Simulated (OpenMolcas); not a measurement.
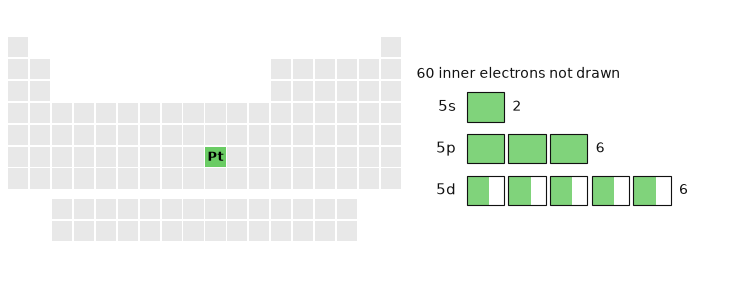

Figure 1. Left, the place of platinum in the periodic table; right, the outer shells of the leading configuration of the lowest level: a box for each of the 2l + 1 orbitals, shaded by the share of the shell that is filled, with the electron count at the right.

**Pt⁴⁺ complex: multiconfigurational calculation (part 1 of 2)**

Pt⁴⁺ with 6 ligands (F; octahedron, 1.935 Å), embedded in Cs2GeF6 by model potentials and point charges, whose field is part of the energies. Computed at this level: state-averaged CASSCF, active space 6 electrons in the shell 5d, basis ANO-RCC-VTZP on the metal and ANO-RCC-VDZP on the ligands, DKH2 scalar Hamiltonian, spin-orbit coupling by RASSI with atomic mean-field integrals (OpenMolcas).

### Input
```
&GATEWAY
Basis set
Pt.ANO-RCC-VTZP.
Pt1 0.0 0.0 0.0 Angstrom
End of basis
Basis set
F.ANO-RCC-VDZP.
L1 1.935000 0.000000 0.000000 Angstrom
L2 0.000000 1.935000 0.000000 Angstrom
L3 0.000000 0.000000 1.935000 Angstrom
End of basis
Basis set
Cs.EMB-AIMP.Seijo.0s.0s.ECP.Cs2GeF6.
PseudoCharge
* 16 symmetry-unique lattice sites within 7.6 angstrom
End of basis
Basis set
F.EMB-AIMP.Seijo.0s.0s.ECP.Cs2GeF6.
PseudoCharge
* 27 symmetry-unique lattice sites within 7.6 angstrom
End of basis
Basis set
Ge.EMB-AIMP.Seijo.0s.0s.ECP.Cs2GeF6.
PseudoCharge
* 6 symmetry-unique lattice sites within 7.6 angstrom
End of basis
Symmetry
XYZ
AngMom=0.0 0.0 0.0
AMFI
RICD
XField
1358 Angstrom 0
* Evjen-weighted lattice charges
&SEWARD
&RASSCF
FileOrb=start.orb
Symmetry=1
Spin=5
nActEl=6 0 0
Inactive=30 34
Ras2=5 0
CIRoot=5 5 1
SDav=5
CIMx=300
Iter=150 100
PrWF=0.3
OrbListing=Nothing
MaxOrb=0
LevShft=1.0
>>> COPY $Project.JobIph JOB001
&RASSCF
FileOrb=start.orb
Symmetry=1
Spin=3
nActEl=6 0 0
Inactive=30 34
Ras2=5 0
CIRoot=45 45 1
SDav=45
CIMx=300
Iter=150 100
PrWF=0.3
OrbListing=Nothing
MaxOrb=0
LevShft=1.0
>>> COPY $Project.JobIph JOB002
&RASSCF
FileOrb=start.orb
Symmetry=1
Spin=1
nActEl=6 0 0
Inactive=30 34
Ras2=5 0
CIRoot=50 50 1
SDav=50
CIMx=300
Iter=150 100
PrWF=0.3
OrbListing=Nothing
MaxOrb=0
LevShft=1.0
>>> COPY $Project.JobIph JOB003
&RASSI
NrOfJobIphs=3 5 45 50
1 2 3 4 5
1 2 3 4 5 6 7 8 9 10 11 12 13 14 15 16 17 18 19 20 21 22 23 24 25 26 27
28 29 30 31 32 33 34 35 36 37 38 39 40 41 42 43 44 45
1 2 3 4 5 6 7 8 9 10 11 12 13 14 15 16 17 18 19 20 21 22 23 24 25 26 27
28 29 30 31 32 33 34 35 36 37 38 39 40 41 42 43 44 45 46 47 48 49 50
IphNames
JOB001
JOB002
JOB003
EJob
SpinOrbit
DIPRint=1.0
SOCoupling=1000.0
Subsets=2
Property=9
'ANGMOM' 1 'ANGMOM' 2 'ANGMOM' 3 'MLTPL  1' 1 'MLTPL  1' 2 'MLTPL  1' 3
'AMFI' 1 'AMFI' 2 'AMFI' 3
SOProperty=3
'ANGMOM' 1 'ANGMOM' 2 'ANGMOM' 3
```

The file start.orb holds starting orbitals from an earlier step. A driver script formed the levels outside the program, from RASSI's spin-orbit matrix and the active-space energies, averaged over the components of each term or state.

Run as:
```bash
OMP_NUM_THREADS=1 MOLCAS_MEM=2457 MOLCAS_PROJECT=a pymolcas a.inp > a.log  # once for each step of the input, in one work folder
```

### Output (extracts)
```
--- SEWARD ---
Basis set label: PT.ANO-RCC...8S7P5D3F1G.

      Electronic valence basis set:
      ------------------
      Associated Effective Charge  78.000000 au
      Associated Actual Charge     78.000000 au
      Nuclear Model: Point charge

      Shell  nPrim  nBasis  Cartesian Spherical Contaminant
         s      24       8        X
         p      21       7        X
         d      15       5                 X
         f      11       3                 X
         g       4       1                 X
                  Relativistic Douglas-Kroll-Hess integrals:
                    - DKH order of Hamiltonian: 2
                    - DKH order of Properties : 0
                  Atomic mean-field integrals
--- RASSCF ---
Wave function specifications:
      -----------------------------

      Number of closed shell electrons         128
      Number of electrons in active shells       6
      Max number of holes in RAS1 space          0
      Max nr of electrons in RAS3 space          0
      Number of inactive orbitals               64
      Number of active orbitals                  5
      Number of secondary orbitals              99
      Spin quantum number                      2.0
      State symmetry                             1
Orbital specifications:
      -----------------------

      Symmetry species                           1   2
                                                ag  au
      Frozen orbitals                            0   0
      Inactive orbitals                         30  34
      Active orbitals                            5   0
      RAS1 orbitals                              0   0
      RAS2 orbitals                              5   0
      RAS3 orbitals                              0   0
      Secondary orbitals                        49  50
      Deleted orbitals                           0   0
      Number of basis functions                 84  84
      Number of CSFs                             5
      Number of root(s) required                 5
      Iter CI   SX   CI       RASSCF       Energy    max ROT     max BLB   max BLB  Level Ln srch  Step   QN
          iter iter root      energy       change     param      element    value   shift minimum  type update
 Nr of preliminary CI iterations:   1
      Total energies have been shifted. Add               -18000.00 au
        1   1   11    0  -992.11508485    0.00E+00  -1.03E-01*  33  48 1  4.77E-01*  1.44   0.00    SX    NO
        2   1   12    0  -993.24601016   -1.13E+00* -1.15E-01*  22  42 2  1.71E-01*  1.07   0.00    SX    NO
        3   1   12    0  -993.50747509   -2.61E-01* -7.01E-02   30  33 1  7.09E-02*  0.87   0.00    SX    NO
        4   1   12    0  -993.56046832   -5.30E-02* -3.48E-02   30  33 1  3.47E-02*  0.79   0.00    SX    NO
        5   1   11    0  -993.57454659   -1.41E-02* -3.28E-02   30  33 1  2.03E-02*  0.77   2.12    LS   YES
        6   1   11    0  -993.57990476   -5.36E-03*  1.34E-02   13  38 2  1.53E-02*  0.75   1.19    QN   YES
        7   1   11    0  -993.58139493   -1.49E-03* -5.10E-03   31  46 1 -7.36E-03*  0.74   1.24    QN   YES
        8   1   10    0  -993.58175470   -3.60E-04*  8.10E-04   33  54 1 -2.08E-03*  0.74   1.06    QN   YES
        9   1    9    0  -993.58178126   -2.66E-05* -3.64E-04   18  45 1 -8.81E-04*  0.74   1.20    QN   YES
       10   1    8    0  -993.58178490   -3.65E-06* -2.04E-04   18  45 1 -3.40E-04*  0.74   1.35    QN   YES
       11   1    8    0  -993.58178567   -7.70E-07* -1.02E-04   34  44 2 -1.06E-04*  0.74   1.25    QN   YES
       12   1    7    0  -993.58178579   -1.21E-07*  4.86E-05   34  44 2 -4.58E-05   0.74   1.31    QN   YES
       13   1    6    0  -993.58178582   -2.29E-08* -2.43E-05   30  54 1  1.55E-05   0.74   1.36    QN   YES
       14   1    6    0  -993.58178582   -5.70E-09  -1.49E-05   18  59 1  7.12E-06   0.74   1.40    QN   YES
      Convergence after 14 iterations
       15   1    6    0  -993.58178582   -1.39E-09  -1.49E-05   34  44 2  4.99E-06   0.74   1.40    QN   YES
      Natural orbitals and occupation numbers for root  1
      sym 1:   2.000000   1.000000   1.000000   1.000000   1.000000
      Natural orbitals and occupation numbers for root  2
      sym 1:   1.000000   1.000000   1.000000   2.000000   1.000000
      Natural orbitals and occupation numbers for root  3
      sym 1:   2.000000   1.000000   1.000000   1.000000   1.000000
::    RASSCF root number  1 Total energy: -18993.64217697
::    RASSCF root number  2 Total energy: -18993.64217697
::    RASSCF root number  3 Total energy: -18993.64217697
::    RASSCF root number  4 Total energy: -18993.49119911
::    RASSCF root number  5 Total energy: -18993.49119911
--- RASSCF ---
Wave function specifications:
      -----------------------------

      Number of closed shell electrons         128
      Number of electrons in active shells       6
      Max number of holes in RAS1 space          0
      Max nr of electrons in RAS3 space          0
      Number of inactive orbitals               64
      Number of active orbitals                  5
      Number of secondary orbitals              99
      Spin quantum number                      1.0
      State symmetry                             1
Orbital specifications:
      -----------------------

      Symmetry species                           1   2
                                                ag  au
      Frozen orbitals                            0   0
      Inactive orbitals                         30  34
      Active orbitals                            5   0
      RAS1 orbitals                              0   0
      RAS2 orbitals                              5   0
      RAS3 orbitals                              0   0
      Secondary orbitals                        49  50
      Deleted orbitals                           0   0
      Number of basis functions                 84  84
      Number of CSFs                            45
      Number of root(s) required                45
      Iter CI   SX   CI       RASSCF       Energy    max ROT     max BLB   max BLB  Level Ln srch  Step   QN
          iter iter root      energy       change     param      element    value   shift minimum  type update
 Nr of preliminary CI iterations:   1
      Total energies have been shifted. Add               -18000.00 au
        1   1   10    0  -993.48160288    0.00E+00  -1.36E-02   25  34 1 -1.20E-02*  0.77   0.00    SX    NO
        2   1   10    0  -993.48304279   -1.44E-03*  8.57E-03   25  34 1 -7.57E-03*  0.76   0.00    SX    NO
        3   1   10    0  -993.48362371   -5.81E-04* -6.11E-03   25  34 1 -5.40E-03*  0.76   0.00    SX    NO
        4   1   10    0  -993.48387876   -2.55E-04* -4.20E-03   25  34 1 -3.71E-03*  0.76   0.00    SX    NO
        5   1    9    0  -993.48399553   -1.17E-04* -6.15E-03   25  34 1 -2.63E-03*  0.76   2.50    LS   YES
        6   1    8    0  -993.48408696   -9.14E-05* -2.83E-03   25  34 1 -1.04E-03*  0.75   1.47    LS   YES
        7   1    9    0  -993.48409726   -1.03E-05*  5.23E-04   34  49 1  7.50E-04*  0.75   1.01    QN   YES
        8   1    8    0  -993.48410114   -3.88E-06*  9.67E-04   24  45 1 -5.19E-04*  0.75   1.75    QN   YES
        9   1    8    0  -993.48410385   -2.71E-06*  6.73E-05   28  44 2  7.93E-05   0.75   1.02    QN   YES
       10   1    7    0  -993.48410392   -7.60E-08*  5.14E-05   28  44 2  4.52E-05   0.75   1.76    LS   YES
       11   1    6    0  -993.48410394   -1.90E-08* -1.72E-05   34  49 1 -2.97E-05   0.75   1.07    QN   YES
       12   1    5    0  -993.48410395   -5.29E-09   4.86E-06   24  45 1  9.82E-06   0.75   1.29    QN   YES
      Convergence after 12 iterations
       13   1    5    0  -993.48410395   -8.19E-10   4.86E-06   24  45 1  3.01E-06   0.75   1.29    QN   YES
      Natural orbitals and occupation numbers for root  1
      sym 1:   1.007107   1.990013   1.005972   1.989931   0.006976
      Natural orbitals and occupation numbers for root  2
      sym 1:   1.019651   1.990038   0.993169   1.977386   0.019755
      Natural orbitals and occupation numbers for root  3
      sym 1:   1.977306   1.990039   0.019837   1.019732   0.993087
::    RASSCF root number  1 Total energy: -18993.71650049
::    RASSCF root number  2 Total energy: -18993.71650049
::    RASSCF root number  3 Total energy: -18993.71650049
::    RASSCF root number  4 Total energy: -18993.69062583
::    RASSCF root number  5 Total energy: -18993.69062583
::    RASSCF root number  6 Total energy: -18993.69062583
::    RASSCF root number  7 Total energy: -18993.57413673
::    RASSCF root number  8 Total energy: -18993.57413673
::    RASSCF root number  9 Total energy: -18993.57413673
::    RASSCF root number 10 Total energy: -18993.57314347
::    RASSCF root number 11 Total energy: -18993.57314347
::    RASSCF root number 12 Total energy: -18993.57314347
::    RASSCF root number 13 Total energy: -18993.55900744
::    RASSCF root number 14 Total energy: -18993.55900744
::    RASSCF root number 15 Total energy: -18993.55873762
::    RASSCF root number 16 Total energy: -18993.55873762
::    RASSCF root number 17 Total energy: -18993.55873762
::    RASSCF root number 18 Total energy: -18993.54778544
::    RASSCF root number 19 Total energy: -18993.54778544
::    RASSCF root number 20 Total energy: -18993.54778544
::    RASSCF root number 21 Total energy: -18993.50303757
::    RASSCF root number 22 Total energy: -18993.48347022
::    RASSCF root number 23 Total energy: -18993.48347021
::    RASSCF root number 24 Total energy: -18993.48347021
::    RASSCF root number 25 Total energy: -18993.42533857
::    RASSCF root number 26 Total energy: -18993.42533857
::    RASSCF root number 27 Total energy: -18993.41755500
::    RASSCF root number 28 Total energy: -18993.41755500
::    RASSCF root number 29 Total energy: -18993.41755500
::    RASSCF root number 30 Total energy: -18993.41445450
--- RASSCF ---
Wave function specifications:
      -----------------------------

      Number of closed shell electrons         128
      Number of electrons in active shells       6
      Max number of holes in RAS1 space          0
      Max nr of electrons in RAS3 space          0
      Number of inactive orbitals               64
      Number of active orbitals                  5
      Number of secondary orbitals              99
      Spin quantum number                      0.0
      State symmetry                             1
Orbital specifications:
      -----------------------

      Symmetry species                           1   2
                                                ag  au
      Frozen orbitals                            0   0
      Inactive orbitals                         30  34
      Active orbitals                            5   0
      RAS1 orbitals                              0   0
      RAS2 orbitals                              5   0
      RAS3 orbitals                              0   0
      Secondary orbitals                        49  50
      Deleted orbitals                           0   0
      Number of basis functions                 84  84
      Number of CSFs                            50
      Number of root(s) required                50
      Iter CI   SX   CI       RASSCF       Energy    max ROT     max BLB   max BLB  Level Ln srch  Step   QN
          iter iter root      energy       change     param      element    value   shift minimum  type update
 Nr of preliminary CI iterations:   1
      Total energies have been shifted. Add               -18000.00 au
        1   1    9    0  -993.43651950    0.00E+00  -6.05E-03   25  34 1 -5.37E-03*  0.74   0.00    SX    NO
        2   1   10    0  -993.43687929   -3.60E-04*  3.70E-03   25  34 1 -3.28E-03*  0.74   0.00    SX    NO
        3   1    9    0  -993.43702285   -1.44E-04* -2.69E-03   25  34 1 -2.39E-03*  0.74   0.00    SX    NO
        4   1    9    0  -993.43708579   -6.29E-05* -1.83E-03   25  34 1 -1.62E-03*  0.74   0.00    SX    NO
        5   1    9    0  -993.43711471   -2.89E-05* -2.71E-03   25  34 1 -1.16E-03*  0.74   2.50    LS   YES
        6   1    8    0  -993.43713744   -2.27E-05* -1.20E-03   25  34 1 -4.74E-04*  0.74   1.45    LS   YES
        7   1    8    0  -993.43713985   -2.41E-06*  3.12E-04   34  49 1  4.47E-04*  0.74   1.01    QN   YES
        8   1    8    0  -993.43714104   -1.18E-06* -3.15E-04   24  45 1 -2.80E-04*  0.74   1.09    QN   YES
        9   1    8    0  -993.43714167   -6.28E-07* -1.78E-04   13  46 2  1.09E-04*  0.74   1.57    LS   YES
       10   1    7    0  -993.43714176   -9.50E-08* -1.37E-05   34  49 1 -3.59E-05   0.74   1.00    QN   YES
       11   1    6    0  -993.43714178   -1.77E-08* -1.02E-05   26  44 2  1.91E-05   0.74   1.57    QN   YES
       12   1    5    0  -993.43714178   -4.86E-09  -2.21E-06   13  46 2 -5.59E-06   0.74   1.09    QN   YES
      Convergence after 12 iterations
       13   1    5    0  -993.43714178   -2.29E-10  -2.21E-06   24  51 1  2.02E-06   0.74   1.09    QN   YES
      Natural orbitals and occupation numbers for root  1
      sym 1:   1.994218   1.994218   0.008673   1.994218   0.008673
      Natural orbitals and occupation numbers for root  2
      sym 1:   1.052193   1.944846   0.949062   1.996159   0.057740
      Natural orbitals and occupation numbers for root  3
      sym 1:   1.944773   1.052269   0.948987   1.996156   0.057815
::    RASSCF root number  1 Total energy: -18993.83133678
::    RASSCF root number  2 Total energy: -18993.69132567
::    RASSCF root number  3 Total energy: -18993.69132567
::    RASSCF root number  4 Total energy: -18993.69132567
::    RASSCF root number  5 Total energy: -18993.64585227
::    RASSCF root number  6 Total energy: -18993.64585227
::    RASSCF root number  7 Total energy: -18993.64585227
::    RASSCF root number  8 Total energy: -18993.54470386
::    RASSCF root number  9 Total energy: -18993.54470386
::    RASSCF root number 10 Total energy: -18993.54470386
::    RASSCF root number 11 Total energy: -18993.53951080
::    RASSCF root number 12 Total energy: -18993.53951080
::    RASSCF root number 13 Total energy: -18993.53547204
::    RASSCF root number 14 Total energy: -18993.51459569
::    RASSCF root number 15 Total energy: -18993.51459568
::    RASSCF root number 16 Total energy: -18993.51459568
::    RASSCF root number 17 Total energy: -18993.51126399
::    RASSCF root number 18 Total energy: -18993.51126399
::    RASSCF root number 19 Total energy: -18993.51126399
::    RASSCF root number 20 Total energy: -18993.50605410
::    RASSCF root number 21 Total energy: -18993.47267712
::    RASSCF root number 22 Total energy: -18993.47267712
::    RASSCF root number 23 Total energy: -18993.44760158
::    RASSCF root number 24 Total energy: -18993.44760158
::    RASSCF root number 25 Total energy: -18993.44760158
::    RASSCF root number 26 Total energy: -18993.41103832
::    RASSCF root number 27 Total energy: -18993.41103832
::    RASSCF root number 28 Total energy: -18993.39040762
::    RASSCF root number 29 Total energy: -18993.38460807
::    RASSCF root number 30 Total energy: -18993.38360182
```

(Continued in part 2.) Outcome of the run: converged.

Run time: the OpenMolcas run behind this (15 atoms in its input) needed 75 s of wall time on one thread of Arm Neoverse V1. The host was shared with other jobs, which can slow a run.
